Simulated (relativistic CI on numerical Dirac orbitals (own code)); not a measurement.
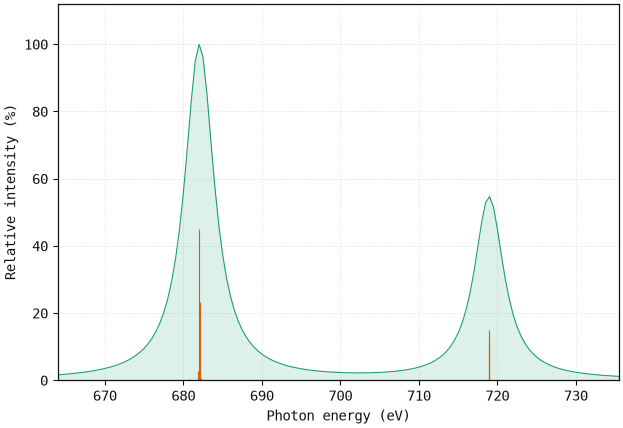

Computed core-level spectrum (absorption) of an ion of charge +4 in a field of D3h symmetry with B20 = 1,770, B40 = 700, B60 = −1,130, B66 = 500 cm⁻¹ (Wybourne parameters). Sticks are the strongest transitions, on a scale of their own. Multiplet model: relativistic Dirac–Coulomb–Breit theory, one configuration a step, Slater integrals scaled by 0.8, 300 K, Voigt broadening (Lorentzian 4.5 eV, Gaussian 0.5 eV full widths), computed with a radial Dirac CI code.

> Which element and which edge or line is it?

N₄,₅ X-ray absorption of Th⁴⁺, initial configuration [Rn]. The main maxima lie at 682.0 eV (100) and 718.9 eV (55), heights in % of the largest; the centroid is at 695.0 eV. The lower edge holds 0.65 of the intensity (branching ratio, edges parted at 701 eV), and the core spin-orbit splitting of the orbitals is 37.9 eV. The ground state has S = 0.00.

Known limits: free-ion energies, so absolute edge positions are off by a few eV from solids.
